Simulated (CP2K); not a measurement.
# DFTB2 run of C2H4O2 (methyl formate)

What is the vertical electron affinity of C2H4O2 (methyl formate) at DFTB2? 

The results are computed with CP2K 2026.2.

5 further runs of the same task are left out: 5 set aside as unsound or not needed.

**1. The molecule**

C2H4O2 has 8 atoms, charge 0, and is taken as a singlet. As SMILES, `COC=O`. Geometry: relaxed at PBE0-D4/def2-TZVP. This is one conformer, not always the lowest.

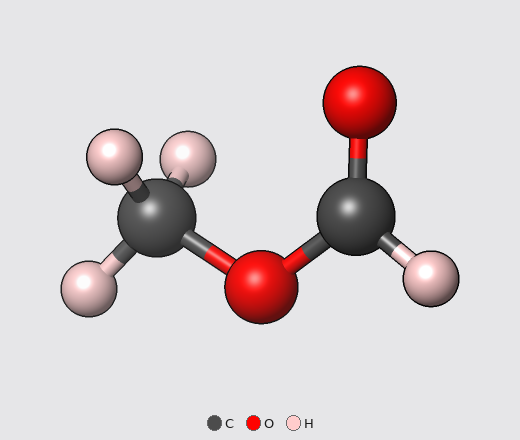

Viewed from a chosen angle; carbon dark grey, oxygen red, hydrogen pink.

**2. The energy at DFTB2**

calc.inp reads:

```
&GLOBAL
  PROJECT_NAME calc
  RUN_TYPE ENERGY
  PRINT_LEVEL MEDIUM
&END GLOBAL

&FORCE_EVAL
  METHOD Quickstep
  &DFT
    CHARGE 0
    MULTIPLICITY 1
    &QS
      METHOD DFTB
      EPS_DEFAULT 1.0E-10
      &DFTB
        SELF_CONSISTENT T
        &PARAMETER
          PARAM_FILE_PATH DFTB/scc
          PARAM_FILE_NAME scc_parameter
          UFF_FORCE_FIELD uff_table
        &END PARAMETER
      &END DFTB
    &END QS
    # cluster boundary conditions
    &POISSON
      PERIODIC NONE
      POISSON_SOLVER ANALYTIC
    &END POISSON
    # self-consistent field
    &SCF
      SCF_GUESS ATOMIC
      EPS_SCF 1.0E-06
      MAX_SCF 100
      ADDED_MOS 2
      &DIAGONALIZATION
        ALGORITHM STANDARD
      &END DIAGONALIZATION
      &MIXING
        METHOD DIRECT_P_MIXING
        ALPHA 0.4
      &END MIXING
      &SMEAR ON
        METHOD FERMI_DIRAC
        ELECTRONIC_TEMPERATURE [K] 300
      &END SMEAR
    &END SCF
    &PRINT
      &MOMENTS
        PERIODIC F
        REFERENCE COM
        MAX_MOMENT 1
      &END MOMENTS
      &MO ON
        ENERGIES T
        OCCUPATION_NUMBERS T
        NDIGITS 6
        &EACH
          QS_SCF 0
        &END EACH
        ADD_LAST NUMERIC
      &END MO
      &HIRSHFELD OFF
      &END HIRSHFELD
    &END PRINT
  &END DFT
  # atoms, cell and kinds
  &SUBSYS
    # vacuum box
    &CELL
      ABC [angstrom] 9.8 12 10
      PERIODIC NONE
    &END CELL
    &COORD
      C      0.012500     1.014000    -0.113700
      O      0.065700    -0.091700     0.787600
      C      0.016500    -1.291800     0.216700
      O     -0.066200    -1.504700    -0.957200
      H     -0.916500     0.996100    -0.684900
      H      0.062500     1.905400     0.506600
      H      0.853900     0.981700    -0.806900
      H      0.064000    -2.066100     0.996100
    &END COORD
    &TOPOLOGY
      &CENTER_COORDINATES
      &END CENTER_COORDINATES
    &END TOPOLOGY
  &END SUBSYS
&END FORCE_EVAL
```

Run with:

```console
$ OMP_NUM_THREADS=1 cp2k.psmp calc.inp > calc.out
```

What it wrote, cut to the lines that bear on the results:

```text
CP2K| version string:                                       CP2K version 2026.2
[...]
 GLOBAL| Method name                                                        CP2K
[...]
 GLOBAL| Run type                                                         ENERGY
[...]
                             - Atoms:                                          8
[...]
                             - Spherical basis functions:                     20
[...]
 Number of electrons:                                                         24
[...]
     1 P_Mix/Diag. 0.40E+00    0.0     1.33087686        -9.6084152643 -9.61E+00
[...]
    11 DIIS/Diag.  0.44E-06    0.0     0.00000047       -11.5610063971 -1.49E-12
  *** SCF run converged in    11 steps ***
[...]
  Fermi energy:                                                -0.04212289174214
[...]
 TB_DIPOLE| Moment [Debye]          0.08823949       1.49068608       1.10376196
 TB_DIPOLE| Derivative [a.u.]       0.00000000       0.00000000       0.00000000
[...]
 ENERGY| Total FORCE_EVAL ( QS ) energy [hartree]            -11.561006397081124
[...]
```

It took 0.44 s on 1 thread of Arm Neoverse N1, shared host; peak memory 0.13 GiB.

**3. The doublet anion, same level**

qs.inp reads:

```
&GLOBAL
 PROJECT qs
 RUN_TYPE ENERGY
 PRINT_LEVEL MEDIUM
&END
&FORCE_EVAL
 METHOD QUICKSTEP
 &DFT
  CHARGE -1
  MULTIPLICITY 2
  LSD T
  &QS
   METHOD DFTB
   EPS_DEFAULT 1.0E-10
   &DFTB
    SELF_CONSISTENT T
    &PARAMETER
     PARAM_FILE_PATH DFTB/scc
     PARAM_FILE_NAME scc_parameter
     UFF_FORCE_FIELD uff_table
    &END
   &END
  &END
  &POISSON
   PERIODIC NONE
   POISSON_SOLVER ANALYTIC
  &END
  &SCF
   SCF_GUESS ATOMIC
   EPS_SCF 1.0E-06
   MAX_SCF 100
   ADDED_MOS 2
   &DIAGONALIZATION
    ALGORITHM STANDARD
   &END
   &MIXING
    METHOD DIRECT_P_MIXING
    ALPHA 0.4
   &END
   &SMEAR ON
    METHOD FERMI_DIRAC
    ELECTRONIC_TEMPERATURE [K] 300
    FIXED_MAGNETIC_MOMENT 1.0
   &END
  &END
  ! extra output
  &PRINT
   &MOMENTS
    PERIODIC F
    REFERENCE COM
    MAX_MOMENT 1
   &END
   &MO ON
    ENERGIES T
    OCCUPATION_NUMBERS T
    NDIGITS 6
    &EACH
     QS_SCF 0
    &END
    ADD_LAST NUMERIC
   &END
   &HIRSHFELD OFF
   &END
  &END
 &END
 ! structure
 &SUBSYS
  &CELL
   ABC [angstrom] 9.8 12 10
   PERIODIC NONE
  &END
  &COORD
   C      0.012500     1.014000    -0.113700
   O      0.065700    -0.091700     0.787600
   C      0.016500    -1.291800     0.216700
   O     -0.066200    -1.504700    -0.957200
   H     -0.916500     0.996100    -0.684900
   H      0.062500     1.905400     0.506600
   H      0.853900     0.981700    -0.806900
   H      0.064000    -2.066100     0.996100
  &END
  &TOPOLOGY
   &CENTER_COORDINATES
   &END
  &END
 &END
&END
```

Run with:

```console
$ OMP_NUM_THREADS=1 cp2k.psmp -i qs.inp -o qs.out
```

What it wrote, cut to the lines that bear on the results:

```text
CP2K| version string:                                       CP2K version 2026.2
[...]
 GLOBAL| Method name                                                        CP2K
[...]
 GLOBAL| Run type                                                         ENERGY
[...]
                             - Atoms:                                          8
[...]
                             - Spherical basis functions:                     20
[...]
 Number of electrons:                                                         13
[...]
     1 P_Mix/Diag. 0.40E+00    0.0     1.89264428        69.1542856162  6.92E+01
[...]
    14 DIIS/Diag.  0.25E-06    0.0     0.00000033       -11.3953283649 -5.59E-11
  *** SCF run converged in    14 steps ***
[...]
  Fermi energy:                                                 0.40639699039762
[...]
 TB_DIPOLE| Moment [Debye]          0.10784819       3.93634234       1.09832434
 TB_DIPOLE| Derivative [a.u.]       0.00000000       0.00000000       0.00000000
[...]
 ENERGY| Total FORCE_EVAL ( QS ) energy [hartree]            -11.395328364855308
[...]
```

Wall time 0.46 s (1 thread of Arm Neoverse N1, shared host); peak memory 0.13 GiB.

**4. Outcome**

Level: DFTB2.

| quantity | value |
| --- | --- |
| singlet C2H4O2: total energy | -11.56101 Eh |
| singlet C2H4O2: dipole moment (from atomic charges alone) | 1.86 D |
| singlet C2H4O2: HOMO energy | -6.02 eV |
| singlet C2H4O2: LUMO energy | -0.25 eV |
| singlet C2H4O2: HOMO–LUMO gap | 5.77 eV |
| doublet anion: total energy | -11.39533 Eh |
| doublet anion: HOMO energy (highest over α and β) | 9.29 eV |
| doublet anion: LUMO energy (lowest over α and β) | 9.29 eV |
| vertical electron affinity (to the doublet anion) | -4.508 eV |

What this shows: The anion lies 4.51 eV (435 kJ/mol) above the neutral: the electron isn't bound at this level. The dipole (singlet C2H4O2) comes from point charges on the atoms alone, without atomic dipoles, so it is partial. The HOMO (doublet anion) lies at positive energy, 9.29 eV: the electron is unbound at this level or held by a compact basis; values depend on the basis.
